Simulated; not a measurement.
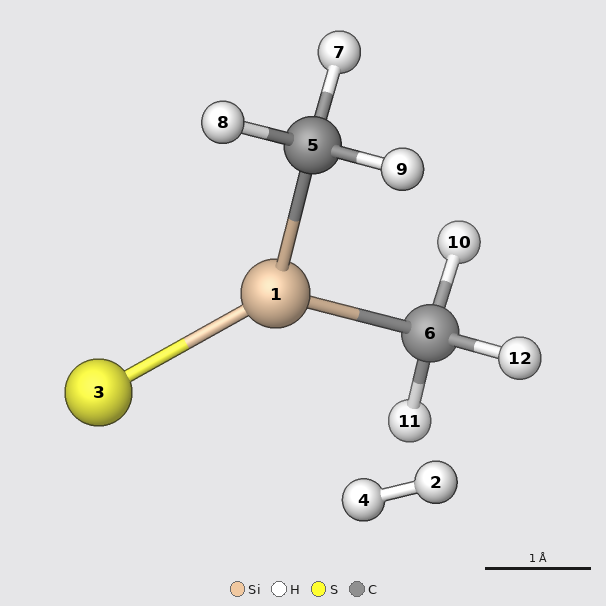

Numbered structure. The computed structure is the end point of a PBE0-D4/def2-TZVP optimisation.

List the bonds and their lengths.

| bond | length (Å) |
| --- | --- |
| Si1–S3 | 1.948 |
| Si1–C5 | 1.858 |
| Si1–C6 | 1.858 |
| H2–H4 | 0.748 |
| C5–H7 | 1.094 |
| C5–H8 | 1.089 |
| C5–H9 | 1.094 |
| C6–H10 | 1.094 |
| C6–H11 | 1.089 |
| C6–H12 | 1.094 |

Time and hardware: the PBE0-D4/def2-TZVP run behind this (12 atoms in its input) took 56 s (wall time) on 4 threads of Arm Neoverse V1. The host was shared, so the time is rough. The program was a development build.
